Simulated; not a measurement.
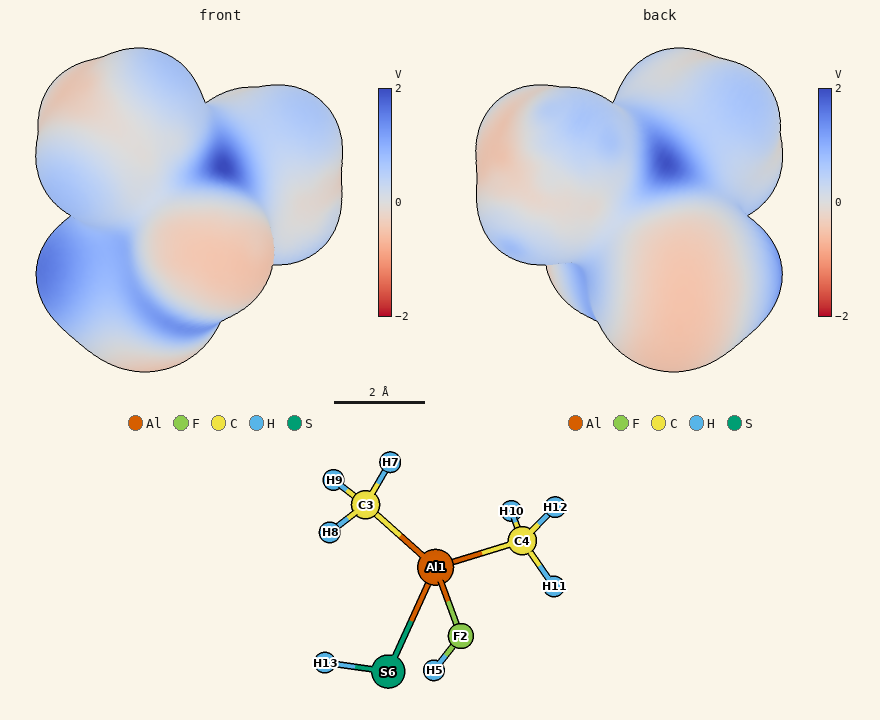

Figure 1: C2H8AlFS. The molecular electrostatic potential painted on the density surface at 0.002 e/bohr³, seen from the front and from behind; the colour scale runs from red (negative) to blue (positive). The bare structure is drawn below in the same view.

A transition-state structure; geometry: PBE0-D4/def2-TZVP.

Method: RKS PBE0-D4/def2-TZVPP.

Input file:

```
crystal:
  periodic: [false, false, false]
  atoms:
    - {symbol: Al, position_ang: [0.054829, -0.007634, 0.091771]}
    - {symbol: F, position_ang: [1.249866, 1.456460, 0.536360]}
    - {symbol: C, position_ang: [-0.516428, 0.241522, -1.752340]}
    - {symbol: C, position_ang: [0.814133, -1.613378, 0.882220]}
    - {symbol: H, position_ang: [0.429785, 1.729820, 1.160649]}
    - {symbol: S, position_ang: [-1.213041, 1.211134, 1.645866]}
    - {symbol: H, position_ang: [0.210150, -0.175345, -2.456710]}
    - {symbol: H, position_ang: [-0.649789, 1.297124, -2.005171]}
    - {symbol: H, position_ang: [-1.469721, -0.262399, -1.940564]}
    - {symbol: H, position_ang: [0.095704, -2.438834, 0.864551]}
    - {symbol: H, position_ang: [1.109717, -1.461015, 1.923751]}
    - {symbol: H, position_ang: [1.700555, -1.947785, 0.334201]}
    - {symbol: H, position_ang: [-1.816061, 1.970332, 0.715315]}
basis:
  gaussian: {orbitals: def2-TZVPP}
hamiltonian: {xc: pbe0, dispersion: d4}
output: {orbitals: {seedname: orbitals}}
```

Run with:

```sh
dft run in.yaml --threads 8 --pin off --events-out ev --progress --plain --max-ram 19148MiB
```

Q: Where is the surface potential most negative and most positive?

A: The most negative region (about −0.5 V, or −12 kcal/mol for a unit charge) lies over F2 and S6, the most positive (about +1.8 V, or +42 kcal/mol for a unit charge) over Al1.

Cost: the PBE0-D4/def2-TZVPP run behind this (13 atoms in its input) took 2.7 s of wall time on 8 threads of Arm Neoverse V1. The host was shared, and the program was a development build.
